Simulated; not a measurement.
**LaZn (Pm-3m): the equilibrium volume**

Aim: the volume at which the pressure of LaZn (Pm-3m) vanishes. The cell was built by placing the elements on the sites of a structure type; the runs don't test whether it is the stable form.

Program: an electronic-structure code. Level of theory: DFT PBEsol, scalar-relativistic, plane waves, PAW. These are calculated values, not measurements.

## (1) The structure to begin with

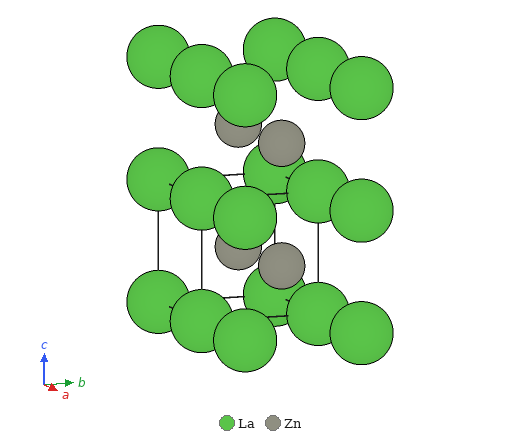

Start, viewed slightly off an axis; lanthanum green, zinc grey. 2×1×2 cells are drawn. Atoms on the faces are drawn again on the opposite ones.

Structure file:

```
La Zn
1.0
     3.76246    0.00000    0.00000
     0.00000    3.76246    0.00000
     0.00000    0.00000    3.76246
La Zn
1 1
Direct
  0.00000 0.00000 0.00000
  0.50000 0.50000 0.50000
```

## (2) The first run (PBEsol, 6×6×6 mesh)

Contents of input.yaml:

```yaml
crystal:
  lattice:
    - [3.76245916, 0.0, 0.0]
    - [0.0, 3.76245916, 0.0]
    - [0.0, 0.0, 3.76245916]
  atoms:
    - { symbol: La, position: [0.0, 0.0, 0.0] }
    - { symbol: Zn, position: [0.5, 0.5, 0.5] }
basis:
  ecutwfc: 420
kpoints:
  mp_grid: { grid: [6, 6, 6] }
hamiltonian:
  xc: pbesol
scf:
  occupations: { method: gaussian, width: 0.1 }
output:
  forces: true
  stress: true
  eigenvalues: true
```

Launch:

```
$ dft run input.yaml --threads 8 --pin off --max-ram 14336MiB --backend cpu --events-out ev --progress --plain --runs-dir out
```

Log, shortened:

```text
Warning: RAYON_NUM_THREADS=8 ignored (pool sized by the plan → 8); use --threads N
[...]
Pseudopotentials: kind: paw
Pseudopotential: La, paw, valence charge 11, recommended cutoff 420 eV (normal), La.paw
Pseudopotential: Zn, paw, valence charge 12, recommended cutoff 420 eV (normal), Zn.paw
Functional definition: PBEsol
[...]
Crystal: 2 atoms, lattice volume = 53.262 Å³
Basis set: ecut = 420 eV, 1021 PW (Γ), exchange–correlation on 54×54×54 points (8 copies of the dense FFT grid, shifted against one another)
Bands: 16, of which v1, the nominal top of the filled ones, is band 12 counted from 1 (11 counted from 0)
Symmetry: 48 space group operations
Space group: Pm-3m (ITA 221), of the structure as read, at distance tolerance 3.8e-5 Å
k-points: 20 of 216
[...]
SCF iter   1: F=—  HF=-9442.711325 eV  |F-HF|=—  |Δ(HF+E_count)|=         —  Δρ=3.98e-3  dr2=5.04e-3  ethr=1.77e-3  ⟨swp⟩=4.5  Hψ=1393  notcnv=0
[...]
SCF iter   6: F=-9442.708919 eV  HF=-9442.708919 eV  |F-HF|=2.93e-8  |Δ(HF+E_count)|=   4.49e-8  Δρ=1.21e-5  dr2=4.25e-8  ethr=4.35e-10  ⟨swp⟩=4.7  Hψ=1558  notcnv=0
[...]
SCF converged after 6 iterations
Free energy (F): -9442.708919 eV
[...]
E sigma→0 (E₀):  -9442.700905 eV
Entropy (-TS):   -0.016027 eV (-8.013 meV/atom)
Fermi energy:    10.457395 eV
[...]
--- Forces (eV/Å), atoms counted from 1 ---
  atom   1  La    -0.00000000     0.00000000    -0.00000000
  atom   2  Zn     0.00000000    -0.00000000    -0.00000000
[...]
--- Stress (GPa, compression-positive) ---
       -2.756952       0.000000       0.000000
        0.000000      -2.756952       0.000000
        0.000000       0.000000      -2.756952
  P = ⅓ Tr σ = -2.7570 GPa (-27.570 kbar)
--- Band table (eV; the first three rows and the last of 20) ---
  k-point 0: bands = ["-22.3245", "-5.6720", "-5.6720", "-5.6720", "3.5430", "3.5430", "3.6790", "3.6790", "3.6790", "4.4794", "10.0875", "10.0875", "12.1576", "12.1576", "12.1576", "12.2983"]
[...]
```

Wall time 0.48 s (8 threads of AMD EPYC 7R43 (Zen 3), shared host); peak memory 0.42 GiB.

Read off: volume 26.631 Å³/atom, pressure -2.76 GPa, no gap.

## (3) Relaxing cell and atoms

input.yaml: that of step 2 with these lines changed.

```diff
@@ -11,3 +11,3 @@
 kpoints:
-  mp_grid: { grid: [6, 6, 6] }
+  mp_grid: { grid: [8, 8, 8] }
 hamiltonian:
@@ -15,3 +15,3 @@
 scf:
-  occupations: { method: gaussian, width: 0.1 }
+  occupations: { method: gaussian, width: 0.05 }
 output:
@@ -20 +20,10 @@
   eigenvalues: true
+  write_density: true
+  write_potential: true
+  elf: true
+  volumetric_format: npy
+relax:
+  adjacent_minimum: "off"
+  f_tol: 0.005
+  max_steps: 80
+  cell: { stress_tol: 0.05 }
```

Launch:

```
$ dft run input.yaml --threads 8 --pin off --max-ram 14336MiB --backend cpu --events-out ev --progress --plain --runs-dir out
```

Log:

```text
Warning: RAYON_NUM_THREADS=8 ignored (pool sized by the plan → 8); use --threads N
Engine: dft, x86_64-unknown-linux-gnu
[... 4 set-up lines as earlier in the session ...]
  exchange = pbesol_x
  correlation = pbesol_c
Crystal: 2 atoms, lattice volume = 53.262 Å³
Basis set: ecut = 420 eV, 1021 PW (Γ), exchange–correlation on 54×54×54 points (8 copies of the dense FFT grid, shifted against one another)
Bands: 16, of which v1, the nominal top of the filled ones, is band 12 counted from 1 (11 counted from 0)
[... 2 set-up lines as earlier in the session ...]
k-points: 35 of 512
Non-local potential: La, projectors of the file, l = 0: 3, l = 1: 2, l = 2: 2, l = 3: 3
Non-local potential: Zn, projectors of the file, l = 0: 2, l = 1: 2, l = 2: 3, l = 3: 1
PAW form: soft (Blöchl's): semilocal exchange-correlation on the pseudo side does not see the compensation charge
PAW frozen core: La, regenerated for the run's functional, and the local potential with it (the file was generated under x = pbe(κ = 0.804, μ = 0.2195149727645171), c = pbe(β = 0.06672455060314922))
PAW frozen core: Zn, regenerated for the run's functional, and the local potential with it (the file was generated under x = pbe(κ = 0.804, μ = 0.2195149727645171), c = pbe(β = 0.06672455060314922))
PAW one-centre angular grid: La, 590 points (default); XC on 64 Gauss nodes
PAW one-centre angular grid: Zn, 590 points (default); XC on 64 Gauss nodes
Initial density: superposition of atomic densities (neutral atoms: chi_scale 0, normalization atom), corrected by the library's trained network
Initial wavefunctions: pseudopotential atomic-orbital guess
Functional: x = pbesol(κ = 0.804, μ = 0.12345679012345678), c = pbesol(β = 0.046)
SCF iter   1: F=—  HF=-9442.694179 eV  |F-HF|=—  |Δ(HF+E_count)|=         —  Δρ=3.03e-3  dr2=2.34e-3  ethr=1.77e-3  ⟨swp⟩=4.6  Hψ=2451  notcnv=0
preconditioner: auto → Kerker (q_TF=auto, 2.372 Å⁻¹)  [metal: Δε(μ)=0.009 eV  Ē_g=9.782 eV  σ=0.050 eV  W_gap=0.10  n_scr=18 (ndim 8)  ℏωp=23.3 eV  f_vac=0.000  D(μ)=4.63/eV (n_scr^D=56)]
SCF iter   2: F=—  HF=-9442.692680 eV  |F-HF|=—  |Δ(HF+E_count)|=   1.50e-3  Δρ=9.46e-4  dr2=2.41e-4  ethr=1.02e-5  ⟨swp⟩=2.0  Hψ=1392  notcnv=0  defer=9
SCF iter   3: F=—  HF=-9442.692579 eV  |F-HF|=—  |Δ(HF+E_count)|=   1.01e-4  Δρ=7.26e-4  dr2=1.45e-4  ethr=1.05e-6  ⟨swp⟩=2.0  Hψ=780  notcnv=0  defer=9
SCF iter   4: F=—  HF=-9442.692551 eV  |F-HF|=—  |Δ(HF+E_count)|=   2.79e-5  Δρ=1.28e-4  dr2=6.66e-6  ethr=6.28e-7  ⟨swp⟩=2.0  Hψ=755  notcnv=0  defer=9
SCF iter   5: F=—  HF=-9442.692569 eV  |F-HF|=—  |Δ(HF+E_count)|=   1.85e-5  Δρ=3.45e-5  dr2=4.72e-7  ethr=2.90e-8  ⟨swp⟩=2.0  Hψ=822  notcnv=0  defer=9
SCF iter   6: F=-9442.692569 eV  HF=-9442.692569 eV  |F-HF|=5.56e-9  |Δ(HF+E_count)|=   8.41e-8  Δρ=8.17e-6  dr2=3.02e-8  ethr=4.35e-10  ⟨swp⟩=9.5  Hψ=4030  notcnv=0
SCF 1 converged in 6 iterations: F = -9442.692569 eV  dr2 = 3.02e-8
relax step   1: F+E_penalty+E_count = -9442.69256948 eV  Δ(F+E_penalty+E_count) = +0.000e0 eV  max|allowed force component| = 4.209e-29 eV/Å  Δτ_max = 0.0000 Å  P = -2.635 GPa  Ω = 53.262 Å³  (6 SCF iters, dr2 threshold 1.00e-7 eV, accepted)
Crystal: 2 atoms, lattice volume = 50.051 Å³
Basis set: ecut = 420 eV, 949 PW (Γ), exchange–correlation on 54×54×54 points (8 copies of the dense FFT grid, shifted against one another)
Initial density: handed on by an earlier stage of this run
Initial wavefunctions: those handed on with the density
iter 1 solved again at ethr=8.82e-5 eV; its pass at ethr=3.10e-3 eV (dr2=2.03e-2 eV) is discarded
SCF iter   1: F=—  HF=-9442.724420 eV  |F-HF|=—  |Δ(HF+E_count)|=         —  Δρ=6.27e-3  dr2=2.07e-2  ethr=8.82e-5  ⟨swp⟩=1.0  Hψ=4312  notcnv=0
preconditioner: auto → none  [metal: Δε(μ)=0.040 eV  Ē_g=9.832 eV  σ=0.050 eV  W_gap=0.43  n_scr=6 (ndim 8)  ℏωp=24.1 eV  f_vac=0.000  D(μ)=3.54/eV (n_scr^D=32)]
SCF iter   2: F=—  HF=-9442.721011 eV  |F-HF|=—  |Δ(HF+E_count)|=   3.41e-3  Δρ=4.36e-3  dr2=6.64e-3  ethr=8.82e-5  ⟨swp⟩=2.1  Hψ=956  notcnv=0
SCF iter   3: F=—  HF=-9442.717720 eV  |F-HF|=—  |Δ(HF+E_count)|=   3.29e-3  Δρ=6.66e-4  dr2=2.61e-4  ethr=2.89e-5  ⟨swp⟩=2.1  Hψ=1188  notcnv=0
SCF iter   4: F=—  HF=-9442.717591 eV  |F-HF|=—  |Δ(HF+E_count)|=   1.29e-4  Δρ=1.14e-4  dr2=2.37e-6  ethr=1.14e-6  ⟨swp⟩=2.0  Hψ=879  notcnv=0  defer=1
SCF iter   5: F=—  HF=-9442.717596 eV  |F-HF|=—  |Δ(HF+E_count)|=   4.49e-6  Δρ=5.09e-5  dr2=1.24e-6  ethr=8.70e-10  ⟨swp⟩=11.5  Hψ=5233  notcnv=0
SCF iter   6: F=—  HF=-9442.717596 eV  |F-HF|=—  |Δ(HF+E_count)|=   1.28e-8  Δρ=2.47e-5  dr2=3.82e-7  ethr=5.39e-9  ⟨swp⟩=2.0  Hψ=962  notcnv=0
SCF iter   7: F=-9442.717595 eV  HF=-9442.717595 eV  |F-HF|=2.95e-10  |Δ(HF+E_count)|=   1.54e-7  Δρ=2.22e-6  dr2=1.16e-9  ethr=8.70e-10  ⟨swp⟩=8.9  Hψ=3966  notcnv=0
SCF 2 converged in 7 iterations: F = -9442.717595 eV  dr2 = 1.16e-9
relax step   2: F+E_penalty+E_count = -9442.71759539 eV  Δ(F+E_penalty+E_count) = -2.503e-2 eV  max|allowed force component| = 2.202e-30 eV/Å  Δτ_max = 0.0000 Å  P = +0.338 GPa  Ω = 50.051 Å³  energy of the carried Pulay correction = +4.218e-4 eV  (7 SCF iters, dr2 threshold 2.00e-7 eV, accepted)
Crystal: 2 atoms, lattice volume = 50.396 Å³
iter 1 solved again at ethr=9.02e-7 eV; its pass at ethr=3.10e-3 eV (dr2=2.07e-4 eV) is discarded
SCF iter   1: F=—  HF=-9442.717965 eV  |F-HF|=—  |Δ(HF+E_count)|=         —  Δρ=7.10e-4  dr2=2.69e-4  ethr=9.02e-7  ⟨swp⟩=2.0  Hψ=4155  notcnv=0
preconditioner: auto → none  [metal: Δε(μ)=0.036 eV  Ē_g=9.951 eV  σ=0.050 eV  W_gap=0.38  n_scr=6 (ndim 8)  ℏωp=24.0 eV  f_vac=0.000  D(μ)=4.36/eV (n_scr^D=56)]
SCF iter   2: F=—  HF=-9442.717919 eV  |F-HF|=—  |Δ(HF+E_count)|=   4.54e-5  Δρ=4.90e-4  dr2=8.53e-5  ethr=9.02e-7  ⟨swp⟩=2.0  Hψ=830  notcnv=0
SCF iter   3: F=—  HF=-9442.717880 eV  |F-HF|=—  |Δ(HF+E_count)|=   3.92e-5  Δρ=7.84e-5  dr2=3.61e-6  ethr=3.71e-7  ⟨swp⟩=2.0  Hψ=828  notcnv=0
SCF iter   4: F=-9442.717878 eV  HF=-9442.717878 eV  |F-HF|=2.02e-8  |Δ(HF+E_count)|=   1.76e-6  Δρ=1.41e-5  dr2=3.68e-8  ethr=8.70e-10  ⟨swp⟩=7.3  Hψ=4013  notcnv=0
SCF 3 converged in 4 iterations: F = -9442.717878 eV  dr2 = 3.68e-8
relax step   3: F+E_penalty+E_count = -9442.71787838 eV  Δ(F+E_penalty+E_count) = -2.830e-4 eV  max|allowed force component| = 4.429e-30 eV/Å  Δτ_max = 0.0000 Å  P = -0.029 GPa  Ω = 50.396 Å³  energy of the carried Pulay correction = +3.752e-4 eV  (4 SCF iters, dr2 threshold 2.00e-7 eV, accepted)
Basis set: ecut = 420 eV, 1021 PW (Γ), exchange–correlation on 50×50×50 points (8 copies of the dense FFT grid, shifted against one another)
Initial wavefunctions: pseudopotential atomic-orbital guess (no wavefunctions were taken with the density)
iter 1 solved again at ethr=3.07e-8 eV; its pass at ethr=3.10e-3 eV (dr2=7.06e-6 eV) is discarded
SCF iter   1: F=—  HF=-9442.717515 eV  |F-HF|=—  |Δ(HF+E_count)|=         —  Δρ=4.85e-5  dr2=3.34e-7  ethr=3.07e-8  ⟨swp⟩=3.0  Hψ=4317  notcnv=0
preconditioner: auto → none  [metal: Δε(μ)=0.038 eV  Ē_g=9.937 eV  σ=0.050 eV  W_gap=0.40  n_scr=6 (ndim 8)  ℏωp=24.0 eV  f_vac=0.000  D(μ)=4.29/eV (n_scr^D=56)]
SCF iter   2: F=—  HF=-9442.717510 eV  |F-HF|=—  |Δ(HF+E_count)|=   4.55e-6  Δρ=7.67e-5  dr2=1.43e-6  ethr=1.45e-9  ⟨swp⟩=2.0  Hψ=836  notcnv=0
SCF iter   3: F=—  HF=-9442.717510 eV  |F-HF|=—  |Δ(HF+E_count)|=   2.48e-7  Δρ=2.58e-5  dr2=3.78e-7  ethr=1.45e-9  ⟨swp⟩=2.0  Hψ=830  notcnv=0
SCF iter   4: F=—  HF=-9442.717510 eV  |F-HF|=—  |Δ(HF+E_count)|=   2.20e-7  Δρ=4.13e-6  dr2=1.05e-8  ethr=1.45e-9  ⟨swp⟩=2.0  Hψ=830  notcnv=0
SCF iter   5: F=—  HF=-9442.717510 eV  |F-HF|=—  |Δ(HF+E_count)|=   2.49e-9  Δρ=8.85e-7  dr2=1.78e-10  ethr=4.55e-11  ⟨swp⟩=2.0  Hψ=944  notcnv=0
SCF iter   6: F=-9442.717510 eV  HF=-9442.717510 eV  |F-HF|=1.82e-12  |Δ(HF+E_count)|=  1.09e-11  Δρ=1.87e-7  dr2=1.17e-11  ethr=1.00e-12  ⟨swp⟩=4.5  Hψ=2590  notcnv=0
SCF 4 converged in 6 iterations: F = -9442.717510 eV  dr2 = 1.17e-11
relax step   4: F+E_penalty+E_count = -9442.71751023 eV  Δ(F+E_penalty+E_count) = +3.682e-4 eV  max|allowed force component| = 1.052e-30 eV/Å  Δτ_max = 0.0000 Å  P = -0.030 GPa  Ω = 50.396 Å³  stress off target by 2.99e-2 GPa  SCF on the basis re-selected at this cell (its energy is not comparable with the rows above)  (6 SCF iters)
basis re-selected at this cell: Δ(F+E_penalty+E_count) = +3.682e-4 eV, ΔP = -0.001 GPa vs the last step (what re-selecting the basis moved, of the pressure what is left beyond the Pulay correction that the steps carried, after the strain that the cell walked since its last selection, with what the two solves' SCF thresholds leave and, on support functions, any second-order correction that the steps lacked; it is no measure of the basis error at this ecutwfc). The dense FFT grid was sized anew with the basis: this SCF ran on 25×25×25 points, the steps before it on 27×27×27, so part of this shift can come from that change (see relax.cell in the input reference). This SCF's stress stands 2.99e-2 GPa from its target on what of the cell is left free (relax.cell.stress_tol is 5.00e-2 GPa) and its largest allowed force component is 1.05e-30 eV/Å (relax.f_tol is 5.00e-3 eV/Å): within both
SCF converged after 6 iterations
Free energy (F): -9442.717510 eV
Harris-Foulkes:  -9442.717510 eV  (|F-HF|=1.82e-12)
Internal energy: -9442.712142 eV  (E = F + TS)
E sigma→0 (E₀):  -9442.714826 eV
Entropy (-TS):   -0.005369 eV (-2.684 meV/atom)
Fermi energy:    11.204174 eV
--- Per-component energies (eV) ---
  E_band       = 14.498334
  E_kinetic    = 324.363279
  E_local      = -2051.430431  (includes V_loc(G=0)·N_el)
  E_nonlocal   = 707.296387
  E_hartree    = 844.188997
  E_xc         = -274.930595
  E_vxc        = -200.778661  (∫ρ·V_xc dr)
  E_paw        = -7114.923265  (= ΣΔE_a)
  E_vpaw       = -453.329854  (= ΣTr[D̂ρ^β])
  E_aug_tail   = -0.000382  (compensation charges beyond the density's cutoff)
  E_ewald      = -1878.242996
  E_core_change = 0.966864  (= ΣΔE_core)
  E_smearing   = -0.005369  (= −TS)
  E_closure    = 0.000000  (closes the sum)
  Σ components = -9442.717510   (vs F -9442.717510, Δ=0.00e0)
--- Forces (eV/Å), atoms counted from 1 ---
  atom   1  La     0.00000000    -0.00000000     0.00000000
  atom   2  Zn    -0.00000000     0.00000000    -0.00000000
  max |Σ_I F_I| component: 2.10e-30 eV/Å
--- Stress (GPa, compression-positive) ---
       -0.029885       0.000000       0.000000
       -0.000000      -0.029885      -0.000000
        0.000000      -0.000000      -0.029885
  P = ⅓ Tr σ = -0.0299 GPa (-0.299 kbar)
--- Band table (eV; the first three rows and the last of 35) ---
  k-point 0: bands = ["-21.4711", "-4.7794", "-4.7794", "-4.7794", "4.1451", "4.1451", "4.3058", "4.3058", "4.3058", "5.0561", "10.7671", "10.7671", "13.0148", "13.0148", "13.0148", "13.1641"]
  k-point 1: bands = ["-21.4591", "-4.9367", "-4.7668", "-4.7668", "4.1533", "4.1774", "4.3064", "4.3064", "4.3076", "5.3236", "10.8267", "10.9038", "12.8633", "12.9864", "12.9864", "13.1317"]
  k-point 2: bands = ["-21.4299", "-5.2916", "-4.7359", "-4.7359", "4.1730", "4.2520", "4.3087", "4.3087", "4.3122", "6.0324", "10.7321", "10.9868", "12.7321", "12.8460", "12.8460", "13.0386"]
  k-point 34: bands = ["-21.2331", "-5.4289", "-5.4289", "-5.4289", "4.3146", "4.3146", "4.3146", "4.4341", "4.4341", "8.9834", "8.9834", "8.9834", "9.6219", "13.2014", "13.2014", "13.2014"]
--- Relaxed structure (3 steps of the walk, 3 accepted, 1 SCFs on fresh bases) ---
  F+E_penalty+E_count = -9442.71751023 eV   max|allowed force component| = 1.052e-30 eV/Å   (the final SCF, on the basis selected at the relaxed cell)
  cell:  # Å, volume = 50.3957 Å³
    - [3.693724767771015, -3.851398003836854e-34, -3.851859888774472e-34]
    - [-1.2834914113205394e-34, 3.693724767771015, 0.0]
    - [-3.851859888774472e-34, 0.0, 3.693724767771015]
  atoms:
    - { symbol: La, position: [-2.618734026945257e-47, -2.666044919148415e-36, -2.1328359353177625e-36] }
    - { symbol: Zn, position: [0.5, 0.5, 0.5] }
```

Wall time 1.9 s (8 threads of AMD EPYC 7R43 (Zen 3), shared host); peak memory 0.48 GiB.

Step by step:

| step | energy from step 1 (meV/atom) | largest force component (eV/Å) | pressure (GPa) | volume (Å³/atom) |
| --- | --- | --- | --- | --- |
| 1 | 0.0 | 0.000 | -2.64 | 26.631 |
| 2 | -12.5 | 0.000 | 0.34 | 25.025 |
| 3 | -12.7 | 0.000 | -0.03 | 25.198 |
| 4 | -12.5 | 0.000 | -0.03 | 25.198 |

Step 1 is the start. Step 4 repeats the geometry before it on a plane-wave basis chosen anew for the final cell, which shifts the energy by +0.2 meV/atom. The run keeps the 48 symmetry operations that it found, so it can't reach a distortion that breaks them.

This gives: volume 25.198 Å³/atom, pressure -0.03 GPa, a metal on this mesh.

## (4) The cell, before and after

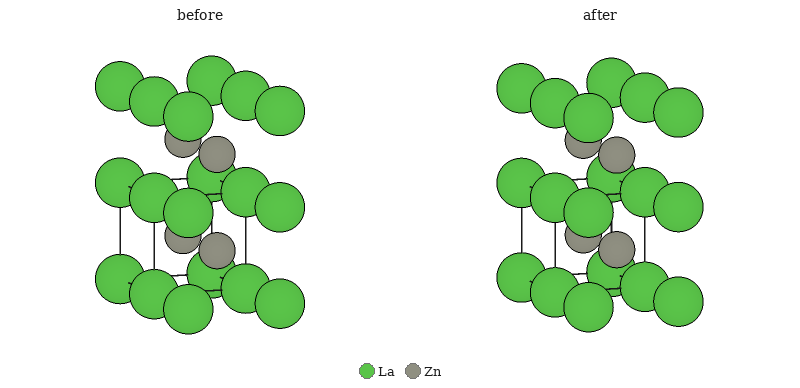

Before and after, drawn at the same scale.

How the cell compares, before and after:

| cell as typed | before | after | change |
| --- | --- | --- | --- |
| a (Å) | 3.762 | 3.694 | -1.8 % |
| b (Å) | 3.762 | 3.694 | -1.8 % |
| c (Å) | 3.762 | 3.694 | -1.8 % |
| volume (Å³/atom) | 26.631 | 25.198 | -5.4 % |
| shortest distance (Å) | 3.258 | 3.199 | -1.8 % |
| space group | Pm-3m | Pm-3m | same |

## (5) Outcome

| quantity | value |
| --- | --- |
| volume | 25.198 Å³/atom |
| pressure | -0.03 GPa |
| conventional cell | a = 3.694 Å, b = 3.694 Å, c = 3.694 Å, α = 90.00°, β = 90.00°, γ = 90.00° |
| gap on the mesh | none (metal) |

What this shows: Over the 2 runs shown the cell moved from 26.63 to 25.20 Å³/atom, a change of -5.4 %, where the pressure is zero within 0.03 GPa.
